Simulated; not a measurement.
## P2H4: geometry relaxation

- system: P2H4, SMILES PP
- method: HSE06/pcseg-1, RKS, dispersion D3(BJ)

The atoms were displaced at random from an optimised geometry. Figures and captions count atoms from 1; the log counts them from 0 in places.

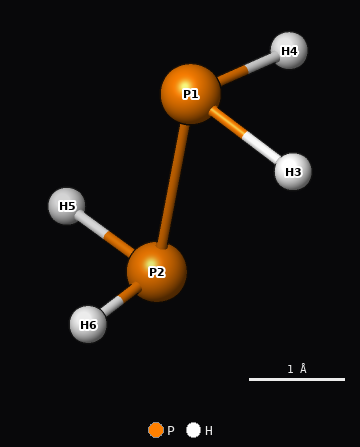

*The starting structure (ball-and-stick view, seen at a tilt; atoms are numbered from 1 in the order of the input).*

The input:
```yaml
crystal:
  periodic: [false, false, false]
  atoms:
    - {symbol: P, position_ang: [0.492252, -1.076565, -0.167419]}
    - {symbol: P, position_ang: [-0.182936, 1.038431, 0.192559]}
    - {symbol: H, position_ang: [-0.476028, -1.418200, 0.943693]}
    - {symbol: H, position_ang: [-0.604748, -1.329475, -1.094012]}
    - {symbol: H, position_ang: [0.555281, 1.530876, -0.986455]}
    - {symbol: H, position_ang: [0.521657, 1.354761, 1.019411]}
basis:
  gaussian: {orbitals: pcseg-1.json}
hamiltonian: {xc: hse06, dispersion: d3bj}
relax: {}
```

Machine: 1 thread of Arm Neoverse V1, 24 GiB of memory available, shared host.

Launch command:
```bash
dft run input.yaml --threads 1 --pin off --max-ram 2610MiB --events-out events.jsonl --progress --plain --runs-dir runs
```

The program's output:
```
The last accepted step is kept in runs//last_step.txt (removed where the run ends without a failure and the disk answers)
Functional definition: HSE06
  name "HSE06"
  parameter a = 0.25
  parameter omega = 0.11/bohr
  exchange = pbe_x - a*pbe_x_sr(omega) + a*exact_x_sr(omega)
  correlation = pbe_c
584 factors; integrals over basis functions are off by at most 3.4e-4 eV
70 factors; integrals over basis functions are off by at most 2.5e-7 eV
mean field evaluation 1: about -18631.3495 eV, gradient 1.4e1 eV
mean field evaluation 2: about -18631.6257 eV, gradient 1.1e1 eV
mean field evaluation 4: about -18632.1037 eV, gradient 6.2e-1 eV
mean field evaluation 8: about -18632.1856 eV, gradient 3.1e-2 eV
mean field -18632.18564753 eV, -684.7201931978 hartree, gradient 4.6e-5 eV, S^2 0.000000; 0 other end points of the search recorded, 0 dependent functions left out
the calculation of the forces begins
reference -18632.18568152 eV, -684.7201944468 hartree; 17, 17 occupied and 39, 39 virtual orbitals, 584 factors
relax step   1: F+E_penalty+E_count = -18632.26657451 eV  Δ(F+E_penalty+E_count) = +0.000e0 eV  max|allowed force component| = 1.098e1 eV/Å  Δτ_max = 0.0000 Å  (23 SCF iters, accepted)
these checks for a lower state are left out or cut short: starts, cluster_reference, orbital_swaps, neighbouring_geometries, increment
584 factors; integrals over basis functions are off by at most 6.1e-4 eV
70 factors; integrals over basis functions are off by at most 2.3e-7 eV
mean field evaluation 16: about -18633.2601 eV, gradient 8.8e0 eV
mean field -18633.60857739 eV, -684.7724849054 hartree, gradient 2.1e-5 eV, S^2 0.000000; 0 other end points of the search recorded, 0 dependent functions left out
the calculation of the forces begins
reference -18633.60861188 eV, -684.7724861730 hartree; 17, 17 occupied and 39, 39 virtual orbitals, 584 factors
relax step   2: F+E_penalty+E_count = -18633.68890471 eV  Δ(F+E_penalty+E_count) = -1.422e0 eV  max|allowed force component| = 3.050e0 eV/Å  Δτ_max = 0.1955 Å  (26 SCF iters, accepted)
these checks for a lower state are left out or cut short: starts, cluster_reference, orbital_swaps, neighbouring_geometries, increment
584 factors; integrals over basis functions are off by at most 7.4e-4 eV
70 factors; integrals over basis functions are off by at most 2.2e-7 eV
mean field -18633.97791678 eV, -684.7860578778 hartree, gradient 1.8e-5 eV, S^2 0.000000; 0 other end points of the search recorded, 0 dependent functions left out
the calculation of the forces begins
reference -18633.97795121 eV, -684.7860591431 hartree; 17, 17 occupied and 39, 39 virtual orbitals, 584 factors
relax step   3: F+E_penalty+E_count = -18634.05847108 eV  Δ(F+E_penalty+E_count) = -3.696e-1 eV  max|allowed force component| = 2.101e-1 eV/Å  Δτ_max = 0.1362 Å  (26 SCF iters, accepted)
these checks for a lower state are left out or cut short: starts, cluster_reference, orbital_swaps, neighbouring_geometries, increment
584 factors; integrals over basis functions are off by at most 7.4e-4 eV
70 factors; integrals over basis functions are off by at most 2.2e-7 eV
mean field evaluation 32: about -18633.9795 eV, gradient 3.2e-1 eV
mean field -18633.97989655 eV, -684.7861306331 hartree, gradient 1.6e-5 eV, S^2 0.000000; 0 other end points of the search recorded, 0 dependent functions left out
the calculation of the forces begins
reference -18633.97993095 eV, -684.7861318971 hartree; 17, 17 occupied and 39, 39 virtual orbitals, 584 factors
relax step   4: F+E_penalty+E_count = -18634.06039551 eV  Δ(F+E_penalty+E_count) = -1.924e-3 eV  max|allowed force component| = 9.085e-2 eV/Å  Δτ_max = 0.0106 Å  (26 SCF iters, accepted)
these checks for a lower state are left out or cut short: starts, cluster_reference, orbital_swaps, neighbouring_geometries, increment
584 factors; integrals over basis functions are off by at most 7.4e-4 eV
70 factors; integrals over basis functions are off by at most 2.2e-7 eV
mean field -18633.98039033 eV, -684.7861487790 hartree, gradient 4.9e-6 eV, S^2 0.000000; 0 other end points of the search recorded, 0 dependent functions left out
the calculation of the forces begins
reference -18633.98042469 eV, -684.7861500418 hartree; 17, 17 occupied and 39, 39 virtual orbitals, 584 factors
relax step   5: F+E_penalty+E_count = -18634.06088522 eV  Δ(F+E_penalty+E_count) = -4.897e-4 eV  max|allowed force component| = 5.227e-3 eV/Å  Δτ_max = 0.0043 Å  (21 SCF iters, accepted)
```

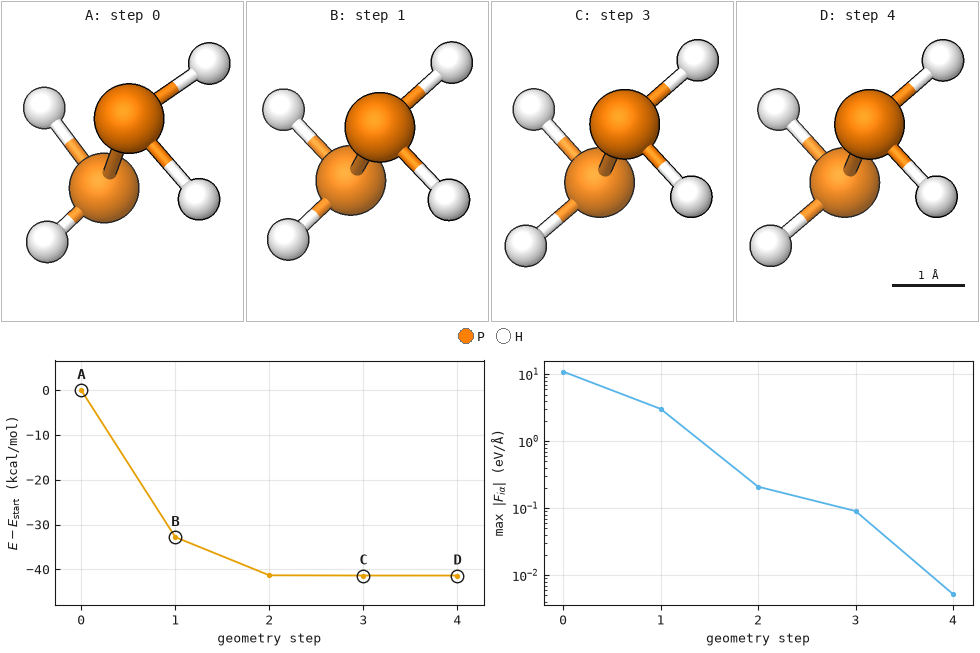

*Frames of the relaxation (ball-and-stick view, seen at a tilt) above the curves, on which the letters mark them (the first geometry is step 0 here and step 1 in the log).*

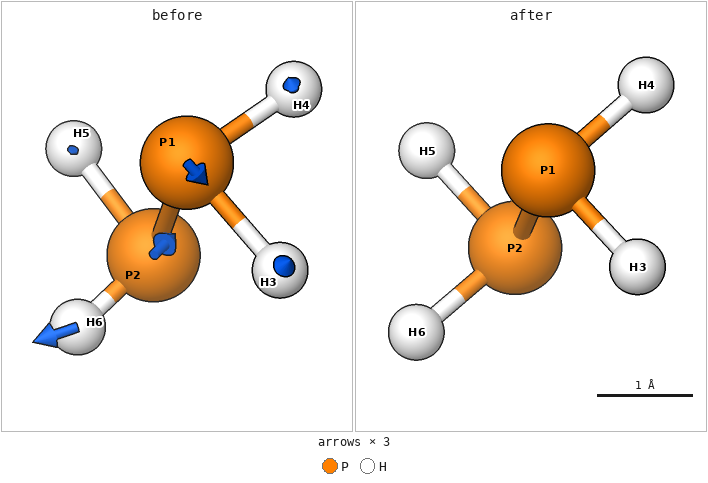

*Before (left) and after (right) the relaxation, at one scale (ball-and-stick view, seen at a tilt). The blue arrows give the displacements, magnified 3 times.*

The atom that moves furthest after the best rigid fit is H6 (0.17 Å). Largest moves by element: H 0.17 Å, P 0.16 Å. Among the contacts that change: P2–H6 1.131 → 1.429 Å, P1–H3 1.513 → 1.429 Å, P2–H5 1.476 → 1.429 Å, P1–H4 1.458 → 1.429 Å. Among the angles that change: P2–P1–H3 84.4° → 94.2°, H5–P2–H6 100.3° → 92.6°, P1–P2–H6 101.1° → 94.2°. The energy falls by 41.4 kcal/mol in 4 geometry steps. Largest force component: 11 eV/Å at the start, 0.0052 eV/Å at the end. (Atoms are counted from 1 in the order of the input.)

```
584 factors; integrals over basis functions are off by at most 7.4e-4 eV
70 factors; integrals over basis functions are off by at most 2.2e-7 eV
mean field -18633.98039033 eV, -684.7861487790 hartree, gradient 4.9e-6 eV, S^2 0.000000; 1 other end points of the search recorded, 0 dependent functions left out
the calculation of the forces begins
reference -18633.98042469 eV, -684.7861500418 hartree; 17, 17 occupied and 39, 39 virtual orbitals, 584 factors
Total energy: -18634.06091958 eV, -684.7891081745 hartree
Atom 0 at     0.389349    -1.049419    -0.107017 Å, force    -0.000707    -0.003092     0.000247 eV/Å
Atom 1 at    -0.287191     1.082193     0.082642 Å, force     0.001641     0.003558     0.001065 eV/Å
Atom 2 at    -0.463896    -1.523862     0.935997 Å, force     0.003098     0.004449    -0.000769 eV/Å
Atom 3 at    -0.563860    -1.371950    -1.121060 Å, force     0.001909     0.005227     0.001032 eV/Å
Atom 4 at     0.556140     1.553667    -0.969699 Å, force    -0.001914    -0.005147     0.000424 eV/Å
Atom 5 at     0.674937     1.409199     1.086915 Å, force    -0.004027    -0.004996    -0.002000 eV/Å
Dipole moment:    -0.000094     0.000111    -0.001670 e Å
```

Trajectory as extended XYZ (Å, eV, eV/Å), 5 frames, from step=1 to step=5:
```
6
Properties=species:S:1:pos:R:3:forces:R:3 step=1 energy=-18632.26658
P     0.4923   -1.0766   -0.1674   -1.8772  -0.2065   1.2871
P    -0.1829    1.0384    0.1926   -8.2164  -3.3943 -10.9826
H    -0.4760   -1.4182    0.9437    1.1860  -0.1676  -0.8994
H    -0.6047   -1.3295   -1.0940    0.5470   0.1937   0.1808
H     0.5553    1.5309   -0.9865   -0.3256   0.0597   1.0333
H     0.5217    1.3548    1.0194    8.6861   3.5151   9.3807
6
Properties=species:S:1:pos:R:3:forces:R:3 step=2 energy=-18633.68890
P     0.3939   -1.0688   -0.0588   -0.4648  -0.1159  -0.3723
P    -0.2336    1.0985    0.0573   -2.8633  -0.7841  -2.7784
H    -0.4610   -1.6040    1.0028    0.2287   0.5466  -0.5102
H    -0.5734   -1.3147   -1.1054    0.2749  -0.2022   0.3175
H     0.5741    1.6722   -0.9950    0.0310  -0.4796   0.2936
H     0.6055    1.3166    1.0069    2.7935   1.0352   3.0497
6
Properties=species:S:1:pos:R:3:forces:R:3 step=3 energy=-18634.05847
P     0.3847   -1.0433   -0.1050    0.2101  -0.1299  -0.0236
P    -0.2818    1.0750    0.0813   -0.1817   0.1437   0.0599
H    -0.4637   -1.5169    0.9365   -0.0622  -0.0218   0.0527
H    -0.5584   -1.3687   -1.1212   -0.0737  -0.0145  -0.0534
H     0.5500    1.5525   -0.9721    0.0697   0.0098  -0.0441
H     0.6746    1.4012    1.0883    0.0378   0.0128   0.0085
6
Properties=species:S:1:pos:R:3:forces:R:3 step=4 energy=-18634.06040
P     0.3884   -1.0521   -0.1076    0.0711   0.0908   0.0153
P    -0.2858    1.0847    0.0832   -0.0521  -0.0842   0.0136
H    -0.4630   -1.5199    0.9359   -0.0383  -0.0276   0.0330
H    -0.5614   -1.3707   -1.1216   -0.0509  -0.0149  -0.0375
H     0.5531    1.5510   -0.9711    0.0441   0.0250  -0.0278
H     0.6742    1.4068    1.0890    0.0260   0.0108   0.0033
6
Properties=species:S:1:pos:R:3:forces:R:3 step=5 energy=-18634.06088
P     0.3893   -1.0494   -0.1070   -0.0007  -0.0031   0.0002
P    -0.2872    1.0822    0.0826    0.0016   0.0036   0.0011
H    -0.4639   -1.5239    0.9360    0.0031   0.0044  -0.0008
H    -0.5639   -1.3720   -1.1211    0.0019   0.0052   0.0010
H     0.5561    1.5537   -0.9697   -0.0019  -0.0051   0.0004
H     0.6749    1.4092    1.0869   -0.0040  -0.0050  -0.0020
```

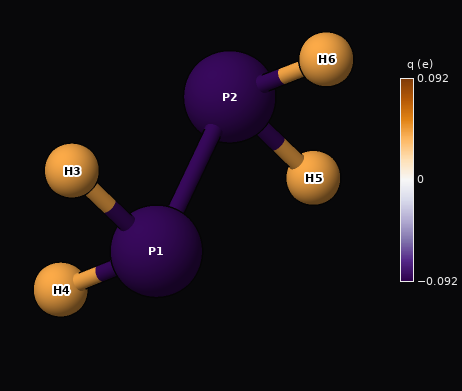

*Mulliken charges, as the colour of each atom (ball-and-stick view, seen at a tilt; atoms are numbered from 1 in the order of the input).*

By element: P −0.09 and H +0.04 e.

Results in brief:

```tsv
quantity	value
outcome	converged
total energy	−684.789108 hartree
SCF energy	−684.786150 hartree
dispersion energy	−0.002958 hartree
basis functions	56
largest force	0.007 eV/Å
SCF solution under orbital rotations	stable
dipole moment	0.01 D
wall time	9.9 s
peak memory	0.11 GiB
```
